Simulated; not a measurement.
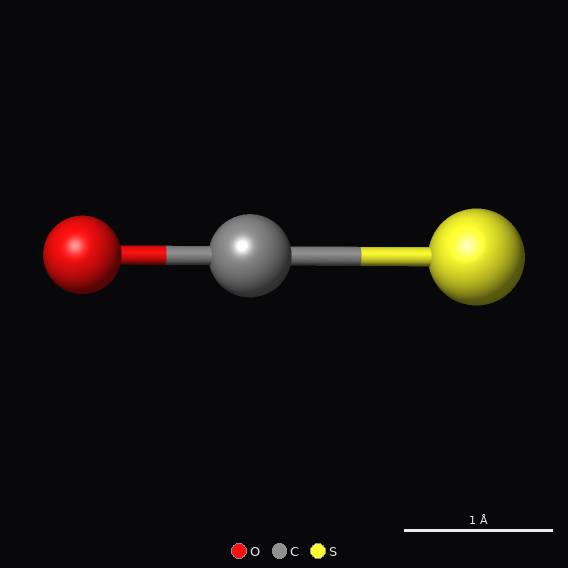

Starting geometry of the run.

The calculation was set up as follows.

```yaml
crystal:
  periodic: [false, false, false]
  atoms:
    - {symbol: O, position_ang: [0.921987, 0.684409, 0.582154]}
    - {symbol: C, position_ang: [0.096737, 0.071805, 0.061080]}
    - {symbol: S, position_ang: [-1.018724, -0.756213, -0.643234]}
basis:
  gaussian: {orbitals: def2-SVP}
hamiltonian: {xc: {name: revPBE}, dispersion: d3bj}
md: {timestep: 0.5 fs, n_steps: 20, ensemble: nvt_langevin, temperature: 700, initial_velocities: maxwell_boltzmann, friction: 0.01, seed: 466}
```

It was started with:

```sh
dft run in.yaml --threads 2 --pin off --events-out ev --progress --plain --max-ram 32768MiB --backend cpu
```

What the program printed (its end):

```
mean field -13911.38762451 eV, -511.2340657236 hartree, gradient 2.2e-5 eV, S^2 0.000000; 1 other end points of the search recorded, 0 dependent functions left out
the calculation of the forces begins
reference -13911.38764212 eV, -511.2340663706 hartree; 15, 15 occupied and 31, 31 virtual orbitals, 506 factors
md step    20: t =    10.00 fs  T =   462.0 K  F+E_penalty+E_count = -13911.50243136 eV  E_kin = 0.179145 eV  (28 SCF iters)
Total energy: -13911.50244896 eV, -511.2382854444 hartree
Atom 0 at     0.966230     0.678226     0.606354 Å, force    -0.694530    -1.038579    -1.200687 eV/Å
Atom 1 at     0.167205     0.037105    -0.009346 Å, force     1.156629     1.636065     1.870236 eV/Å
Atom 2 at    -1.054104    -0.709794    -0.628195 Å, force    -0.462100    -0.597486    -0.669549 eV/Å
Dipole moment:    -0.099938    -0.084286    -0.082674 e Å
```

The run converged.

A run of the calculation behind this (3 atoms in its input) took 6.5 s of wall time on 2 threads of AMD EPYC 7R13. The host was shared, so the time is rough. The program was a development build.
